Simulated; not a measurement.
# Run report: CH6AlFSi, nudged elastic band

The run: nudged elastic band of CH6AlFSi, SMILES [CH3][Al]([F])[SiH3]. Method and program: RKS PBE0-D4/def2-SVP.

One setting was made poor on purpose. It belongs to a series of runs on one base structure; here: band between the two ends. Figures and captions count atoms from 1; the log counts them from 0 in places.

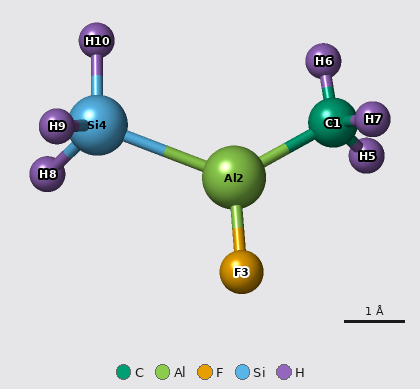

**Figure 1.** The structure as given in the input (ball-and-stick view, seen at a tilt; atoms are numbered from 1 in the order of the input). Sticks mark near contacts. Bond lengths as drawn: Al–C 1.94 Å, Al–F 1.67 Å, Al–Si 2.45 Å, C–H 1.10 Å and H–Si 1.50 Å.

### Input
```yaml
crystal:
  periodic: [false, false, false]
  atoms:
    - { symbol: C, position_ang: [0.06289, 1.431281, -1.345686] }
    - { symbol: Al, position_ang: [0.69946, 0.294486, 0.095957] }
    - { symbol: F, position_ang: [2.244103, 0.588723, 0.672623] }
    - { symbol: Si, position_ang: [-0.492668, -1.541362, 1.193188] }
    - { symbol: H, position_ang: [0.735939, 1.368552, -2.217727] }
    - { symbol: H, position_ang: [-0.952773, 1.16896, -1.680461] }
    - { symbol: H, position_ang: [0.054313, 2.48889, -1.031091] }
    - { symbol: H, position_ang: [0.245172, -2.837018, 1.040131] }
    - { symbol: H, position_ang: [-0.650813, -1.286074, 2.661621] }
    - { symbol: H, position_ang: [-1.862423, -1.727636, 0.614246] }
basis:
  gaussian: { orbitals: def2-SVP }
hamiltonian:
  xc: pbe0
  dispersion: d4
neb:
  order_check: false
  images: 7
  f_tol: 0.05
  max_iterations: 60
  initial_path: idpp
  max_displacement: 0.02
  optimiser: fire
  final_atoms:
    - { symbol: C, position_ang: [0.06294248, 1.43456376, -1.34536528] }
    - { symbol: Al, position_ang: [0.62226563, 0.39093808, 0.19625848] }
    - { symbol: F, position_ang: [2.00133181, 0.90099627, 0.99810834] }
    - { symbol: Si, position_ang: [-0.44551859, -1.60578068, 1.12797146] }
    - { symbol: H, position_ang: [-0.86092487, 1.05291394, -1.80747352] }
    - { symbol: H, position_ang: [-0.10839915, 2.48723576, -1.06243046] }
    - { symbol: H, position_ang: [0.85135467, 1.44115696, -2.11735674] }
    - { symbol: H, position_ang: [0.48262264, -2.78217691, 1.09209509] }
    - { symbol: H, position_ang: [-0.84289804, -1.39278371, 2.55737559] }
    - { symbol: H, position_ang: [-1.67957658, -1.97826147, 0.36361804] }
```

Hardware: 2 threads of Arm Neoverse V2, 24 GiB of memory available, shared host.

Run as:
```bash
dft run input.yaml --threads 2 --pin off --max-ram 3072MiB --backend cpu --events-out ev --progress --plain --runs-dir out
```

### What the program printed
```
Engine: dft, aarch64-unknown-linux-gnu
Functional definition: PBE0
  parameter a = 0.25
  parameter kappa = 0.804
  parameter beta = 0.06672455060314922
  exchange = (1 - a)*pbe_x(kappa = kappa, mu = beta*pi^2/3) + a*exact_x
  correlation = pbe_c(beta = beta)
973 factors; integrals over basis functions are off by at most 3.5e-4 eV
mean field evaluation 1: about -18304.0488 eV, gradient 5.4e1 eV
mean field evaluation 2: about -18299.2087 eV, gradient 7.3e1 eV
mean field evaluation 4: about -18310.2783 eV, gradient 2.9e0 eV
mean field evaluation 8: about -18310.3050 eV, gradient 5.4e-2 eV
mean field -18310.30500757 eV, -672.8912978578 hartree, gradient 1.1e-5 eV, S^2 0.000000; 0 other end points of the search recorded, 0 dependent functions left out
the calculation of the forces begins
reference -18310.30503898 eV, -672.8912990120 hartree; 24, 24 occupied and 70, 70 virtual orbitals, 973 factors
973 factors; integrals over basis functions are off by at most 7.7e-4 eV
mean field evaluation 16: about -18304.0486 eV, gradient 5.4e1 eV
mean field -18310.30508682 eV, -672.8913007699 hartree, gradient 1.1e-5 eV, S^2 0.000000; 0 other end points of the search recorded, 0 dependent functions left out
[... from here on the field's lines of each further geometry are left out, up to the last ...]
NEB iter   1: max|band force component| = 3.343e-1 eV/Å  barrier→ = 0.0113 eV  barrier← = 0.0113 eV  CI = image 4  Δτ_max = 0.0061 Å  (216 SCF iters)
NEB iter   2: max|band force component| = 1.430e-1 eV/Å  barrier→ = 0.0082 eV  barrier← = 0.0083 eV  CI = image 4  Δτ_max = 0.0070 Å  (154 SCF iters)
NEB iter   3: max|band force component| = 2.514e-1 eV/Å  barrier→ = 0.0071 eV  barrier← = 0.0071 eV  CI = image 4  Δτ_max = 0.0011 Å  (156 SCF iters)
NEB iter   4: max|band force component| = 2.006e-1 eV/Å  barrier→ = 0.0063 eV  barrier← = 0.0064 eV  CI = image 4  Δτ_max = 0.0019 Å  (127 SCF iters)
NEB iter   5: max|band force component| = 1.160e-1 eV/Å  barrier→ = 0.0054 eV  barrier← = 0.0054 eV  CI = image 4  Δτ_max = 0.0024 Å  (148 SCF iters)
NEB iter   6: max|band force component| = 1.229e-1 eV/Å  barrier→ = 0.0049 eV  barrier← = 0.0049 eV  CI = image 4  Δτ_max = 0.0023 Å  (146 SCF iters)
NEB iter   7: max|band force component| = 1.908e-1 eV/Å  barrier→ = 0.0047 eV  barrier← = 0.0047 eV  CI = image 4  Δτ_max = 0.0019 Å  (144 SCF iters)
NEB iter   8: max|band force component| = 1.980e-1 eV/Å  barrier→ = 0.0043 eV  barrier← = 0.0043 eV  CI = image 4  Δτ_max = 0.0024 Å  (130 SCF iters)
NEB iter   9: max|band force component| = 1.461e-1 eV/Å  barrier→ = 0.0036 eV  barrier← = 0.0036 eV  CI = image 4  Δτ_max = 0.0035 Å  (126 SCF iters)
NEB iter  10: max|band force component| = 5.886e-2 eV/Å  barrier→ = 0.0028 eV  barrier← = 0.0028 eV  CI = image 4  Δτ_max = 0.0040 Å  (143 SCF iters)
NEB iter  11: max|band force component| = 9.762e-2 eV/Å  barrier→ = 0.0024 eV  barrier← = 0.0025 eV  CI = image 4  Δτ_max = 0.0006 Å  (147 SCF iters)
NEB iter  12: max|band force component| = 6.681e-2 eV/Å  barrier→ = 0.0023 eV  barrier← = 0.0023 eV  CI = image 4  Δτ_max = 0.0010 Å  (120 SCF iters)
NEB iter  13: max|band force component| = 3.096e-2 eV/Å  barrier→ = 0.0022 eV  barrier← = 0.0022 eV  CI = image 4  Δτ_max = 0.0200 Å  (124 SCF iters)
NEB iter  14: max|band force component| = 2.961e-2 eV/Å  barrier→ = 0.0019 eV  barrier← = 0.0020 eV  CI = image 3  Δτ_max = 0.0200 Å  (28 SCF iters)
NEB iter  15: max|band force component| = 4.484e-2 eV/Å  barrier→ = 0.0019 eV  barrier← = 0.0019 eV  CI = image 5  Δτ_max = 0.0200 Å  (27 SCF iters)
NEB iter  16: max|band force component| = 4.484e-2 eV/Å  barrier→ = 0.0012 eV  barrier← = 0.0012 eV  CI = image 2  Δτ_max = 0.0200 Å  (27 SCF iters)
NEB iter  17: max|band force component| = 3.875e-2 eV/Å  barrier→ = 0.0012 eV  barrier← = 0.0012 eV  CI = image 6  Δτ_max = 0.0200 Å  (27 SCF iters)
NEB iter  18: max|band force component| = 3.694e-2 eV/Å  barrier→ = 0.0008 eV  barrier← = 0.0008 eV  CI = image 4  Δτ_max = 0.0200 Å  (27 SCF iters)
the calculation of the forces begins
reference -18310.30482877 eV, -672.8912912869 hartree; 24, 24 occupied and 70, 70 virtual orbitals, 973 factors
973 factors; integrals over basis functions are off by at most 4.6e-4 eV
mean field -18310.30454087 eV, -672.8912807070 hartree, gradient 6.3e-6 eV, S^2 0.000000; 1 other end points of the search recorded, 0 dependent functions left out
the calculation of the forces begins
reference -18310.30457246 eV, -672.8912818678 hartree; 24, 24 occupied and 70, 70 virtual orbitals, 973 factors
NEB iter  19: max|band force component| = 3.088e-2 eV/Å  barrier→ = 0.0006 eV  barrier← = 0.0007 eV  CI = image 3  Δτ_max = 0.0000 Å  (202 SCF iters)
```

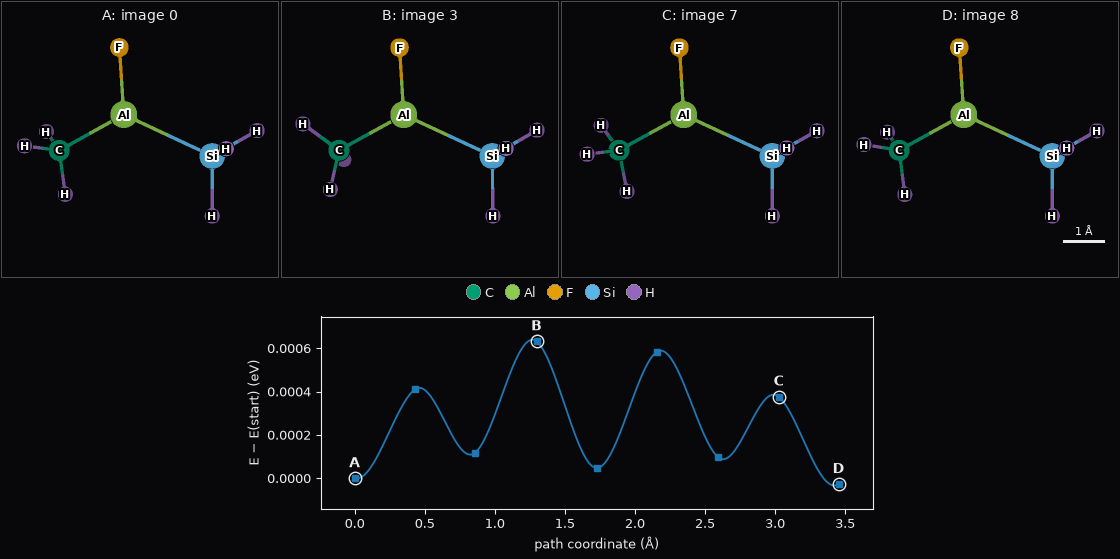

**Figure 2.** Images of the last band (counted from 0; ball-and-stick, seen at a tilt) above the energy along the path; the line is a cubic interpolation that uses the forces. The highest image is number 3, 0.001 eV above the start and 0.001 eV above the end (the climbing image); start and end have the same energy. The path is 3.45 Å long. The band converged in 19 iterations.

```
Total energy: -18310.44648707 eV, -672.8964971335 hartree
Atom 0 at    -0.027970     1.551758    -1.216667 Å, force     0.001016     0.006268     0.016884 eV/Å
Atom 1 at     0.615282     0.398713     0.212460 Å, force     0.001783     0.013097    -0.027547 eV/Å
Atom 2 at     2.007908     0.879828     1.008801 Å, force    -0.003789    -0.011897     0.005111 eV/Å
Atom 3 at    -0.352818    -1.707920     1.002317 Å, force     0.001833     0.000477     0.003461 eV/Å
Atom 4 at     0.189890     1.115506    -2.207104 Å, force     0.011766    -0.016983     0.012691 eV/Å
Atom 5 at    -1.119356     1.702049    -1.173838 Å, force     0.000756    -0.006862     0.012027 eV/Å
Atom 6 at     0.460856     2.537897    -1.174261 Å, force    -0.010052     0.012341    -0.018048 eV/Å
Atom 7 at     0.620296    -2.838457     0.855462 Å, force    -0.000235     0.002726     0.001177 eV/Å
Atom 8 at    -0.719508    -1.616894     2.452939 Å, force    -0.000467    -0.003190    -0.002309 eV/Å
Atom 9 at    -1.591378    -2.073678     0.242694 Å, force    -0.002609     0.004022    -0.003446 eV/Å
Dipole moment:    -0.252403     0.067191    -0.264533 e Å
this run last wrote the band of iteration 19 to [file]; this run last wrote the band within `neb.f_tol` of iteration 18 to [file]
```

### The last band as extended XYZ (Å, eV, eV/Å)
```
10
Properties=species:S:1:pos:R:3:forces:R:3 image=0 energy=-18310.44709
C     0.0629    1.4313   -1.3457   -0.0013   0.0073  -0.0087
Al    0.6995    0.2945    0.0960    0.0029  -0.0042   0.0054
F     2.2441    0.5887    0.6726   -0.0017   0.0015  -0.0025
Si   -0.4927   -1.5414    1.1932   -0.0027  -0.0056   0.0037
H     0.7359    1.3686   -2.2177    0.0012  -0.0009   0.0015
H    -0.9528    1.1690   -1.6805   -0.0005   0.0018  -0.0018
H     0.0543    2.4889   -1.0311    0.0008  -0.0002   0.0014
H     0.2452   -2.8370    1.0401    0.0002   0.0010   0.0003
H    -0.6508   -1.2861    2.6616    0.0005  -0.0001  -0.0005
H    -1.8624   -1.7276    0.6142    0.0007  -0.0007   0.0012
10
Properties=species:S:1:pos:R:3:forces:R:3 image=1 energy=-18310.44668
C     0.0329    1.4744   -1.3056    0.0034   0.0081   0.0104
Al    0.6729    0.3285    0.1302   -0.0103   0.0024   0.0012
F     2.1720    0.6922    0.7830   -0.0026   0.0011  -0.0147
Si   -0.4504   -1.6026    1.1345   -0.0028  -0.0036  -0.0048
H     0.5817    1.2756   -2.2426    0.0109  -0.0120   0.0163
H    -1.0400    1.3447   -1.5183    0.0056  -0.0098   0.0123
H     0.2101    2.5336   -1.0551   -0.0040   0.0126  -0.0137
H     0.3681   -2.8488    0.9799   -0.0013   0.0020  -0.0004
H    -0.6814   -1.3974    2.6015    0.0035   0.0042  -0.0091
H    -1.7828   -1.8513    0.4952   -0.0023  -0.0051   0.0024
10
Properties=species:S:1:pos:R:3:forces:R:3 image=2 energy=-18310.44697
C     0.0021    1.5175   -1.2563   -0.0043   0.0007   0.0185
Al    0.6440    0.3688    0.1760    0.0044   0.0035  -0.0317
F     2.1001    0.7887    0.8889   -0.0027  -0.0085   0.0065
Si   -0.4050   -1.6574    1.0665    0.0012  -0.0003   0.0050
H     0.3998    1.1804   -2.2297    0.0109  -0.0117   0.0109
H    -1.0963    1.5182   -1.3423   -0.0002  -0.0003   0.0064
H     0.3437    2.5549   -1.1103   -0.0087   0.0117  -0.0147
H     0.4936   -2.8474    0.9146    0.0012   0.0046   0.0016
H    -0.7053   -1.5049    2.5272   -0.0016  -0.0052  -0.0011
H    -1.6934   -1.9699    0.3681   -0.0003   0.0054  -0.0015
10
Properties=species:S:1:pos:R:3:forces:R:3 image=3 energy=-18310.44646
C    -0.0280    1.5518   -1.2167    0.0010   0.0063   0.0169
Al    0.6153    0.3987    0.2125    0.0018   0.0131  -0.0275
F     2.0079    0.8798    1.0088   -0.0038  -0.0119   0.0051
Si   -0.3528   -1.7079    1.0023    0.0018   0.0005   0.0035
H     0.1899    1.1155   -2.2071    0.0118  -0.0170   0.0127
H    -1.1194    1.7020   -1.1738    0.0008  -0.0069   0.0120
H     0.4609    2.5379   -1.1743   -0.0101   0.0123  -0.0180
H     0.6203   -2.8385    0.8555   -0.0002   0.0027   0.0012
H    -0.7195   -1.6169    2.4529   -0.0005  -0.0032  -0.0023
H    -1.5914   -2.0737    0.2427   -0.0026   0.0040  -0.0034
10
Properties=species:S:1:pos:R:3:forces:R:3 image=4 energy=-18310.44704
C    -0.0575    1.5814   -1.1762   -0.0034  -0.0162   0.0090
Al    0.5909    0.4295    0.2498    0.0042   0.0075  -0.0010
F     1.9101    0.9541    1.1374    0.0046   0.0028   0.0023
Si   -0.2972   -1.7481    0.9333    0.0028   0.0029   0.0006
H    -0.0289    1.0606   -2.1486    0.0034   0.0012  -0.0035
H    -1.1102    1.8651   -1.0066   -0.0009   0.0044   0.0014
H     0.5367    2.5042   -1.2635   -0.0045   0.0013  -0.0054
H     0.7453   -2.8162    0.7949   -0.0029  -0.0036  -0.0007
H    -0.7245   -1.7232    2.3697   -0.0033  -0.0034  -0.0002
H    -1.4815   -2.1586    0.1124   -0.0001   0.0033  -0.0025
10
Properties=species:S:1:pos:R:3:forces:R:3 image=5 energy=-18310.44650
C    -0.0983    1.6043   -1.1423    0.0158  -0.0058   0.0004
Al    0.5496    0.4466    0.2809   -0.0122   0.0252  -0.0109
F     1.7899    1.0399    1.2373   -0.0030  -0.0124   0.0057
Si   -0.2341   -1.7960    0.8770    0.0029  -0.0008   0.0014
H    -0.2550    1.0589   -2.0875    0.0052  -0.0105   0.0063
H    -1.0704    2.0538   -0.8745    0.0029  -0.0098   0.0194
H     0.6075    2.4290   -1.3291   -0.0099   0.0110  -0.0172
H     0.8728   -2.7989    0.7500   -0.0034  -0.0010   0.0014
H    -0.7198   -1.8406    2.2942    0.0024   0.0007  -0.0018
H    -1.3591   -2.2481   -0.0033   -0.0009   0.0035  -0.0048
10
Properties=species:S:1:pos:R:3:forces:R:3 image=6 energy=-18310.44699
C    -0.1414    1.6245   -1.1048    0.0132  -0.0125  -0.0002
Al    0.5105    0.4660    0.3150   -0.0205   0.0234  -0.0044
F     1.6663    1.1069    1.3437    0.0002  -0.0106   0.0047
Si   -0.1682   -1.8333    0.8165    0.0041  -0.0024   0.0023
H    -0.4845    1.0641   -1.9891    0.0043  -0.0041   0.0008
H    -0.9996    2.2225   -0.7507    0.0042  -0.0067   0.0158
H     0.6386    2.3359   -1.4204   -0.0073   0.0096  -0.0153
H     0.9987   -2.7682    0.7077   -0.0041  -0.0035   0.0018
H    -0.7089   -1.9501    2.2095    0.0040   0.0022  -0.0018
H    -1.2282   -2.3196   -0.1244    0.0019   0.0047  -0.0037
10
Properties=species:S:1:pos:R:3:forces:R:3 image=7 energy=-18310.44671
C    -0.1968    1.6460   -1.0633    0.0130   0.0001   0.0000
Al    0.4582    0.4848    0.3533   -0.0003  -0.0051  -0.0091
F     1.5457    1.1505    1.4397   -0.0115   0.0078  -0.0054
Si   -0.0953   -1.8666    0.7595   -0.0060  -0.0010  -0.0009
H    -0.7063    1.0993   -1.8724    0.0057  -0.0104   0.0125
H    -0.9109    2.3878   -0.6650    0.0085  -0.0104   0.0178
H     0.6375    2.2169   -1.5039   -0.0046   0.0123  -0.0121
H     1.1244   -2.7344    0.6761   -0.0041   0.0097  -0.0013
H    -0.6887   -2.0585    2.1225    0.0004   0.0014  -0.0029
H    -1.0846   -2.3770   -0.2438   -0.0012  -0.0043   0.0014
10
Properties=species:S:1:pos:R:3:forces:R:3 image=8 energy=-18310.44711
C    -0.0948    1.5977   -1.1428   -0.0119   0.0017  -0.0029
Al    0.5508    0.4416    0.2802    0.0017   0.0084  -0.0034
F     1.8105    1.0234    1.2180    0.0001  -0.0004   0.0001
Si   -0.2518   -1.7914    0.8842   -0.0014  -0.0094   0.0052
H    -0.9358    1.1585   -1.7019    0.0040   0.0017  -0.0027
H    -0.4269    2.5683   -0.7364    0.0048  -0.0029   0.0035
H     0.7129    1.8180   -1.8616    0.0015  -0.0026   0.0023
H     0.8371   -2.8125    0.7493    0.0006   0.0003  -0.0006
H    -0.7294   -1.8316    2.3043    0.0001   0.0014  -0.0012
H    -1.3895   -2.2233    0.0095    0.0006   0.0018  -0.0003
```

### Key numbers

| quantity | value |
| --- | --- |
| outcome | converged |
| highest image above the start | 0.001 eV |
| highest image above the end | 0.001 eV |
| wall time | 2.7 min (CPU time 5.2 min) |
| peak memory | 0.19 GiB |

A deliberately poor setting: step length. Whether the highest image is a saddle point, and of what order, was not checked.
